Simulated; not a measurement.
**What other settings do to the phonons of NaCSeN (built on the sites of a database entry of NaCNO)**

Aim: a phonon run on NaCSeN (built on the sites of a database entry of NaCNO) at the usual settings, then tests of other inputs against it.

Method: DFT PBEsol, scalar-relativistic, plane waves, PAW.

The structure was built from a prototype and need not be the compound's stable phase.

## 1. The structure

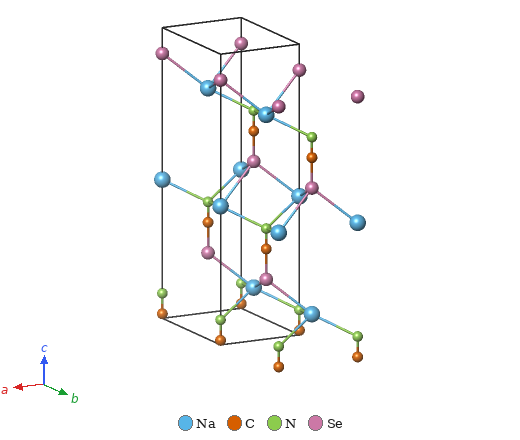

Start, viewed from a free direction; sodium blue, carbon orange, nitrogen green, selenium pink. 1×2×1 cells are drawn. This picture shows the conventional cell, with its axes. Bonds to atoms that aren't drawn are left out. Some periodic images of atoms are drawn too.

## 2. Zone-centre response

The cell comes from relaxations at this level that are not shown. The zone centre comes first: it holds the modes that light can see, as far as symmetry allows. The response to a homogeneous field gives the Born charges and the dielectric tensor, and its change with displacement the Raman tensors.

Input file input.yaml:

```yaml
crystal:
  lattice:
    - [2.1062654337, 1.2160529151, 5.627016546]
    - [-2.1062654337, 1.2160529151, 5.627016546]
    - [0.0, -2.4321058303, 5.627016546]
  atoms:
    - { symbol: Na, position: [0.522886027, 0.522886027, 0.522886027] }
    - { symbol: C, position: [-0.0156782734, -0.0156782734, -0.0156782734] }
    - { symbol: "N", position: [0.9138691333, 0.9138691333, 0.9138691333] }
    - { symbol: Se, position: [0.0889231133, 0.0889231133, 0.0889231133] }
kpoints:
  mp_grid: { grid: [6, 6, 6] }
hamiltonian:
  xc: pbesol
scf:
  occupations: { method: fixed }
output:
  eigenvalues: true
phonons:
  method: dfpt
  dielectric: true
  rigid_motions: translations
  raman: true
```

The run is started by

```console
$ dft run input.yaml --threads 4 --pin off --max-ram 14336MiB --backend cpu --events-out ev --progress --plain --runs-dir out
```

Numbers of over 12 decimals in the logs are rounded to 6 here.

Log:

```text
Engine: dft, aarch64-unknown-linux-gnu
Pseudopotentials: kind: paw
Pseudopotential: Na, paw, valence charge 9, recommended cutoff 420 eV (normal), Na.paw
Pseudopotential: C, paw, valence charge 4, recommended cutoff 420 eV (normal), C.paw
Pseudopotential: N, paw, valence charge 5, recommended cutoff 420 eV (normal), N.paw
Pseudopotential: Se, paw, valence charge 16, recommended cutoff 420 eV (normal), Se.paw
Functional definition: PBEsol
  exchange = pbesol_x
  correlation = pbesol_c
Crystal: 4 atoms, lattice volume = 86.476 Å³
Basis set: ecut = 420 eV, 1687 PW (Γ), exchange–correlation on 90×90×90 points (8 copies of the dense FFT grid, shifted against one another)
Bands: 21, of which v1, the nominal top of the filled ones, is band 17 counted from 1 (16 counted from 0)
Symmetry: 6 space group operations
k-points: 68 of 216 (irreducible under 2 space group operations, time reversal used)
Non-local potential: Na, projectors of the file, l = 0: 3, l = 1: 2, l = 2: 1
Non-local potential: C, projectors of the file, l = 0: 2, l = 1: 2, l = 2: 1
Non-local potential: N, projectors of the file, l = 0: 2, l = 1: 2, l = 2: 1
Non-local potential: Se, projectors of the file, l = 0: 2, l = 1: 2, l = 2: 3, l = 3: 1
PAW form: soft (Blöchl's): semilocal exchange-correlation on the pseudo side does not see the compensation charge
PAW frozen core: Na, regenerated for the run's functional, and the local potential with it (the file was generated under x = pbe(κ = 0.804, μ = 0.219515), c = pbe(β = 0.066725))
PAW frozen core: C, regenerated for the run's functional, and the local potential with it (the file was generated under x = pbe(κ = 0.804, μ = 0.219515), c = pbe(β = 0.066725))
PAW frozen core: N, regenerated for the run's functional, and the local potential with it (the file was generated under x = pbe(κ = 0.804, μ = 0.219515), c = pbe(β = 0.066725))
PAW frozen core: Se, regenerated for the run's functional, and the local potential with it (the file was generated under x = pbe(κ = 0.804, μ = 0.219515), c = pbe(β = 0.066725))
PAW one-centre angular grid: Na, 110 points (default); XC on 64 Gauss nodes
PAW one-centre angular grid: C, 110 points (default); XC on 64 Gauss nodes
PAW one-centre angular grid: N, 110 points (default); XC on 64 Gauss nodes
PAW one-centre angular grid: Se, 590 points (default); XC on 64 Gauss nodes
Initial density: superposition of atomic densities (neutral atoms: chi_scale 0, normalization atom), corrected by the library's trained network
Initial wavefunctions: pseudopotential atomic-orbital guess
Functional: x = pbesol(κ = 0.804, μ = 0.123457), c = pbesol(β = 0.046)
SCF iter   1: F=—  HF=-7525.725792 eV  |F-HF|=—  |Δ(HF+E_count)|=         —  Δρ=3.47e-3  dr2=8.19e-3  ethr=1.77e-3  ⟨swp⟩=5.0  Hψ=5792  notcnv=0  defer=128
preconditioner: auto → Resta (q_TF=auto, 2.335 Å⁻¹)  ε∞=3.0  [insulator: Δε(μ)=3.049 eV  Ē_g=11.283 eV  n_scr=22 (ndim 8)  ℏωp=16.0 eV  f_vac=0.190  ε∞_Penn≈3.0]
SCF iter   2: F=—  HF=-7525.724930 eV  |F-HF|=—  |Δ(HF+E_count)|=   8.62e-4  Δρ=1.44e-3  dr2=1.91e-3  ethr=2.41e-5  ⟨swp⟩=2.3  Hψ=2770  notcnv=0  defer=134
SCF iter   3: F=—  HF=-7525.725497 eV  |F-HF|=—  |Δ(HF+E_count)|=   5.66e-4  Δρ=9.08e-4  dr2=7.22e-4  ethr=5.63e-6  ⟨swp⟩=2.0  Hψ=2110  notcnv=0  defer=134
SCF iter   4: F=—  HF=-7525.725560 eV  |F-HF|=—  |Δ(HF+E_count)|=   6.36e-5  Δρ=2.19e-4  dr2=4.45e-5  ethr=2.12e-6  ⟨swp⟩=2.0  Hψ=2110  notcnv=0  defer=134
SCF iter   5: F=—  HF=-7525.725621 eV  |F-HF|=—  |Δ(HF+E_count)|=   6.10e-5  Δρ=5.68e-5  dr2=4.10e-6  ethr=1.31e-7  ⟨swp⟩=2.0  Hψ=1934  notcnv=0  defer=109
SCF iter   6: F=—  HF=-7525.725632 eV  |F-HF|=—  |Δ(HF+E_count)|=   1.03e-5  Δρ=2.38e-5  dr2=7.13e-7  ethr=1.20e-8  ⟨swp⟩=2.0  Hψ=2176  notcnv=0
SCF iter   7: F=—  HF=-7525.725641 eV  |F-HF|=—  |Δ(HF+E_count)|=   9.93e-6  Δρ=8.89e-6  dr2=1.16e-7  ethr=2.10e-9  ⟨swp⟩=2.6  Hψ=2342  notcnv=0
SCF iter   8: F=—  HF=-7525.725642 eV  |F-HF|=—  |Δ(HF+E_count)|=   1.25e-7  Δρ=2.96e-6  dr2=9.84e-9  ethr=3.41e-10  ⟨swp⟩=2.0  Hψ=1904  notcnv=0
SCF iter   9: F=—  HF=-7525.725642 eV  |F-HF|=—  |Δ(HF+E_count)|=   9.99e-9  Δρ=9.49e-7  dr2=1.04e-9  ethr=2.89e-11  ⟨swp⟩=2.0  Hψ=2516  notcnv=0
SCF iter  10: F=-7525.725642 eV  HF=-7525.725642 eV  |F-HF|=5.28e-11  |Δ(HF+E_count)|=   1.81e-9  Δρ=2.46e-7  dr2=7.67e-11  ethr=1.00e-12  ⟨swp⟩=6.9  Hψ=9393  notcnv=0
SCF 1 converged in 10 iterations: F = -7525.725642 eV  dr2 = 7.67e-11
  greatest PAW one-centre occupation: 1.000 electrons in one spin orbital (limit 2), on the Se atom at site 3 (counted from 0), in its partial waves of l = 2
NSCF: frozen V_eff on 5 k-points
DFPT response loops at Γ: preconditioner auto → none (the input reference at scf.mixing.eps_inf says where Resta's filter doesn't serve); β = 0.50; Broyden in place of MSR1
── the response to a field inside a basis, on 8×8×8 k-points: an SCF that follows is theirs, and a resumed run solves both again ──
Bands: 18, of which v1, the nominal top of the filled ones, is band 17 counted from 1 (16 counted from 0)
k-points: 60 of 512 (time reversal used)
Initial density: handed on by an earlier stage of this run
Initial wavefunctions: pseudopotential atomic-orbital guess (no wavefunctions were taken with the density)
Eigensolver: Dense (60 Hₖ)
SCF iter   1: F=—  HF=-7525.723894 eV  |F-HF|=—  |Δ(HF+E_count)|=         —  Δρ=1.88e-4  dr2=5.71e-6  ethr=1.00e-1
preconditioner: auto → Resta (q_TF=auto, 2.335 Å⁻¹)  ε∞=3.5  [insulator: Δε(μ)=3.129 eV  Ē_g=10.123 eV  n_scr=22 (ndim 8)  ℏωp=16.0 eV  f_vac=0.187  ε∞_Penn≈3.5]
SCF iter   2: F=—  HF=-7525.723898 eV  |F-HF|=—  |Δ(HF+E_count)|=   4.15e-6  Δρ=9.39e-5  dr2=1.63e-6  ethr=1.68e-8
SCF iter   3: F=—  HF=-7525.723900 eV  |F-HF|=—  |Δ(HF+E_count)|=   1.86e-6  Δρ=3.18e-5  dr2=3.69e-7  ethr=4.79e-9
SCF iter   4: F=—  HF=-7525.723900 eV  |F-HF|=—  |Δ(HF+E_count)|=   9.64e-8  Δρ=7.24e-6  dr2=3.60e-8  ethr=1.09e-9
SCF iter   5: F=—  HF=-7525.723900 eV  |F-HF|=—  |Δ(HF+E_count)|=   1.11e-9  Δρ=1.85e-6  dr2=2.71e-9  ethr=1.06e-10
SCF iter   6: F=—  HF=-7525.723900 eV  |F-HF|=—  |Δ(HF+E_count)|=   1.35e-9  Δρ=3.33e-7  dr2=1.14e-10  ethr=7.98e-12
SCF iter   7: F=-7525.723900 eV  HF=-7525.723900 eV  |F-HF|=1.82e-12  |Δ(HF+E_count)|=  1.31e-10  Δρ=6.37e-8  dr2=7.24e-12  ethr=1.00e-12
SCF 1 converged in 7 iterations: F = -7525.723900 eV  dr2 = 7.24e-12
DFPT response loops at Γ: mixed as the last ones told, above
DFPT response loops at Γ: mixed as the last ones told, above
SCF converged after 10 iterations
Free energy (F): -7525.725642 eV
Harris-Foulkes:  -7525.725642 eV  (|F-HF|=5.28e-11)
Internal energy: -7525.725642 eV  (E = F + TS)
E sigma→0 (E₀):  -7525.725642 eV
Fermi energy:    2.428752 eV
--- Per-component energies (eV) ---
  E_band       = -726.214487
  E_kinetic    = 454.347386
  E_local      = -4788.345222  (includes V_loc(G=0)·N_el)
  E_nonlocal   = -401.523795
  E_hartree    = 2067.410609
  E_xc         = -245.769409
  E_vxc        = -278.605498  (∫ρ·V_xc dr)
  E_paw        = -2339.036227  (= ΣΔE_a)
  E_vpaw       = 153.092083  (= ΣTr[D̂ρ^β])
  E_aug_tail   = -0.000557  (compensation charges beyond the density's cutoff)
  E_ewald      = -2273.920771
  E_core_change = 1.112344  (= ΣΔE_core)
  E_smearing   = -0.000000  (= −TS)
  E_closure    = -0.000000  (closes the sum)
  Σ components = -7525.725642   (vs F -7525.725642, Δ=0.00e0)
--- Band table (eV; the first three rows and the last of 68) ---
  k-point 0: bands = [... 13 lower, -1.5449, -1.3878, 2.1557, 2.1557, 5.5104, 7.2419, 7.4115, 7.4115]
  k-point 1: bands = [... 13 lower, -1.5749, -1.4415, 1.7759, 2.0454, 5.7810, 7.0502, 7.4209, 7.8095]
  k-point 2: bands = [... 13 lower, -1.6342, -1.5598, 1.2208, 1.8413, 5.8075, 6.9725, 7.4330, 8.5885]
  k-point 67: bands = [... 13 lower, -1.6011, -1.6011, 2.4288, 2.4288, 6.3784, 6.8773, 6.8773, 7.8015]
--- Phonons (Γ-DFPT): 8 representative perturbations + reference, on 68 of 216 k-points (Σ response iterations 29) ---
  k mesh reduced under 2 symmetry operations, with k and −k counted as one. Each operation leaves every solved perturbation unchanged. A smaller set is not considered because the run solves the response to a homogeneous field
  ASR residual: 2.388e-4 → 0.000e0 eV/Å²; symmetrization residual: 8.880e-6 eV/Å²
  ASR residual per site (eV/Å²): 2.39e-4 6.16e-5 1.91e-4 9.78e-5
  Γ frequencies (cm⁻¹): 0.00 0.00 0.00 47.28 47.28 127.91 139.09 139.09 423.34 423.34 620.47 2019.41
  ε∞ (high-frequency dielectric tensor):
        2.463577     0.000000     0.000000
        0.000000     2.463577    -0.000000
        0.000000    -0.000000     3.934793
  ε⁰ (static dielectric tensor: ions relaxed, cell fixed):
        8.052166    -0.000000     0.000000
       -0.000000     8.052166    -0.000000
        0.000000    -0.000000     8.807300
  ε⁰ − ε∞ (ionic part):
        5.588588    -0.000000     0.000000
       -0.000000     5.588588     0.000000
        0.000000     0.000000     4.872507
  softest optical mode at Γ: 47.28 cm⁻¹; the repairs (sum rule, projections) moved no ω² at Γ by more than (2.47 cm⁻¹)²
  Born effective charges Z* (e; rows j = field, columns β = displacement):
    site 0:
         1.10663    0.00000    0.00000
         0.00000    1.10663   -0.00000
         0.00000   -0.00000    1.54453
    site 1:
        -0.27454   -0.00000    0.00000
        -0.00000   -0.27454   -0.00000
         0.00000   -0.00000    2.56104
    site 2:
        -0.58622    0.00000   -0.00000
        -0.00000   -0.58622    0.00000
         0.00000    0.00000   -2.61282
    site 3:
        -0.24587   -0.00000   -0.00000
         0.00000   -0.24587    0.00000
        -0.00000    0.00000   -1.49275
  Z* charge neutrality: 1.498e-3 e pre-enforcement
  solved inside a basis spanned on kpoints, on 8×8×8 k-points: ε∞ is read to err by 9.8e-3, Z* by 1.7e-2 e (field_mesh: kpoints solves on kpoints); Z* is corrected for what the basis lacks
  Raman tensors (in the event stream and the table raman_tensors.tsv): an entry may err by 1.1e-1 Å², one of the second-order susceptibility by 3.7e-2 pm/V (basis, points and sum rule); their sum over the sites missed zero by 1.620e-4 Å² ahead of its enforcement
  optical modes at Γ without the LO–TO term, one row a degenerate level:
      ω (cm⁻¹)  modes    IR ((D/Å)²/amu)  static Raman (Å⁴/amu)  depolarisation
         47.28      2             0.6370                25.3732           0.750
        127.91      1             3.1367                 3.0592           0.241
        139.09      2             3.2516                 0.2739           0.750
        423.34      2             0.0262                 0.2145           0.750
        620.47      1             0.0049               162.7210           0.131
       2019.41      1            23.7461              1270.1866           0.387
  optical modes at Γ + LO–TO along q̂ = [1.0000, 0.0000, 0.0000]:
      ω (cm⁻¹)  modes    IR ((D/Å)²/amu)  static Raman (Å⁴/amu)  depolarisation
         47.28      1             0.3185                12.6866           0.750
         61.59      1             0.0723                12.5412           0.750
        127.91      1             3.1367                 3.0592           0.241
        139.09      1             1.6258                 0.1369           0.750
        192.97      1             1.8682                 3.5890           0.750
        423.34      1             0.0131                 0.1072           0.750
        423.51      1             0.0169                 0.1221           0.750
        620.47      1             0.0049               162.7210           0.131
       2019.41      1            23.7461              1270.1866           0.387
  optical modes at Γ + LO–TO along q̂ = [0.0000, 1.0000, 0.0000]:
      ω (cm⁻¹)  modes    IR ((D/Å)²/amu)  static Raman (Å⁴/amu)  depolarisation
         47.28      1             0.3185                12.6866           0.750
         61.59      1             0.0723                12.5412           0.750
        127.91      1             3.1367                 3.0592           0.241
        139.09      1             1.6258                 0.1369           0.750
        192.97      1             1.8682                 3.5890           0.750
        423.34      1             0.0131                 0.1072           0.750
        423.51      1             0.0169                 0.1221           0.750
        620.47      1             0.0049               162.7210           0.131
       2019.41      1            23.7461              1270.1866           0.387
  optical modes at Γ + LO–TO along q̂ = [0.0000, 0.0000, 1.0000]:
      ω (cm⁻¹)  modes    IR ((D/Å)²/amu)  static Raman (Å⁴/amu)  depolarisation
         47.28      2             0.6370                25.3732           0.750
        139.09      2             3.2516                 0.2739           0.750
        187.94      1             2.9169                 0.9035           0.063
        423.34      2             0.0262                 0.2145           0.750
        620.50      1             0.0051               161.5837           0.130
       2056.10      1            23.9658              1080.0611           0.348
```

Run time: 3.1 min. Hardware: 4 threads of Arm Neoverse V2, shared host; peak memory 1.4 GiB; 12 min of CPU time.

Numbers from this step:

- gap on the k-mesh: 3.082 eV
- volume per atom: 21.62 Å³
- sum-rule residual before enforcement: 2.39e-4 eV/Å²
- miss of the charge sum rule: 0.001498 e
- estimated error of the dielectric tensor: 0.009823
- estimated error of the Born charges: 0.01721 e
- point group: 3m
- highest optical mode at the zone centre (no LO-TO term): 2019 cm⁻¹
- lowest optical zone-centre mode: 47.28 cm⁻¹
- mean high-frequency dielectric constant: 2.954
- largest Born charge (third of the trace): -1.262 e
- mean static dielectric constant: 8.304
- top of the zone-centre spectrum with the field: 2056 cm⁻¹

Without the LO-TO term. Patterns of degenerate modes are one choice out of their space. Modes at Γ, with each element's share of the kinetic energy:

```
mode  frequency (cm⁻¹)  symmetry  Na %  C %  N %  Se %
   1               0.0  acoustic    18    9   11    62
   2               0.0  acoustic    18    9   11    62
   3               0.0  acoustic    18    9   11    62
   4              47.3         E     1   15   59    26
   5              47.3         E     1   15   59    26
   6             127.9        A1    82    1    2    15
   7             139.1         E    81    4    4    10
   8             139.1         E    81    4    4    10
   9             423.3         E     0   72   26     2
  10             423.3         E     0   72   26     2
  11             620.5        A1     0   29   48    23
  12            2019.4        A1     0   61   39     0
```

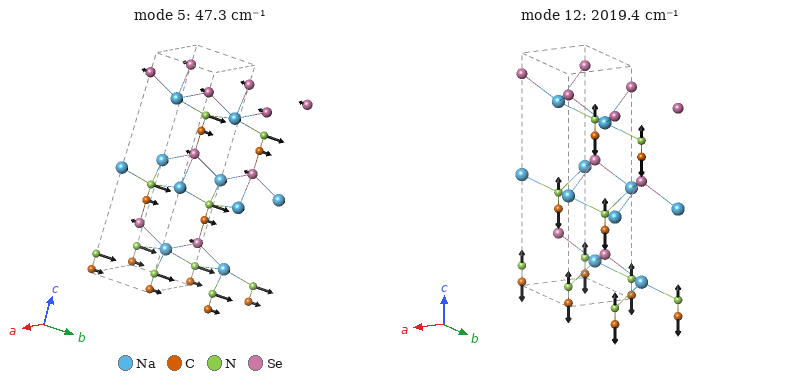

Displacement patterns of modes 5 and 12 at Γ; arrows are exaggerated. Bonds to atoms that aren't drawn are left out. 1×2×1 conventional cells are drawn. Some periodic images of atoms are drawn too.

Before it was imposed, the acoustic sum rule was missed by 2.4e-4 eV/Å² and the charge sum rule by 0.0015 e. Small misses are needed for a sound result but don't prove that mesh and cutoff are converged. The lowest optical mode is real, 47.3 cm⁻¹.

(Part 1 of 2 ends here.)

[Logs are printed without paths, hosts, clocks, repeated set-up lines and the standing remarks that a program may print on its own settings, such as how far it seeks lower states.]

[Hosts, paths, dates, database ids (printed as entryN), source tags and the programs' standing remarks are cut or masked in the printed files.]
